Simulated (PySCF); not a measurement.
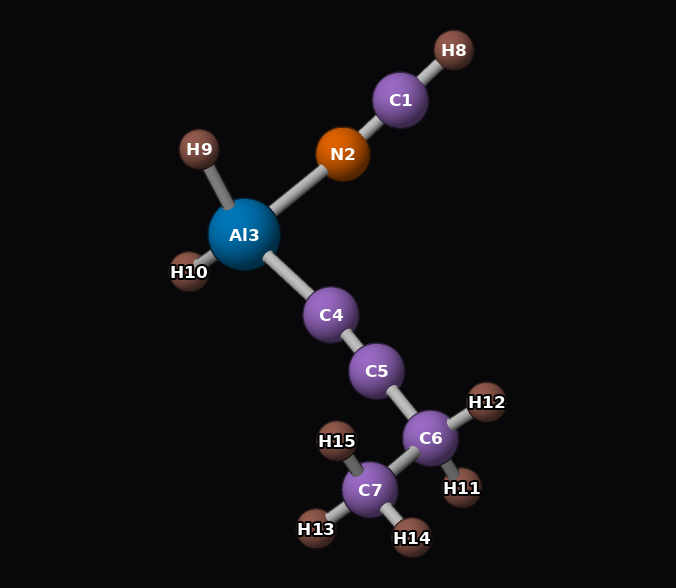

The computed structure is the end point of a GFN2-xTB optimisation. No frequency run is at hand to confirm it as a minimum. Properties computed with GIAO PBE0/pcSseg-1 NMR shielding, non-relativistic, gas phase (PySCF 2.14.0). Principal shieldings σ11 ≤ σ22 ≤ σ33, span Ω = σ33 − σ11, skew κ = 3(σiso − σ22)/Ω.

Give the shielding tensors of the N atoms.

| atom | σ11 | σ22 | σ33 | σiso | Ω | κ |
| --- | --- | --- | --- | --- | --- | --- |
| N2 | −163.3 | −156.5 | 354.7 | 11.6 | 518.0 | 0.97 |

Shieldings and span in ppm.

The geometry is semi-empirical. Around Al such bond lengths and angles can be off by a tenth of an ångström or more and by several degrees, and values that hang on the shape move with them.

Run time: the PBE0/pcSseg-1 NMR shielding run behind this (15 atoms in its input) took 39 s of wall time on one thread of Arm Neoverse N1, with a peak memory of 0.74 GiB. The host was shared with other jobs, which can slow a run.
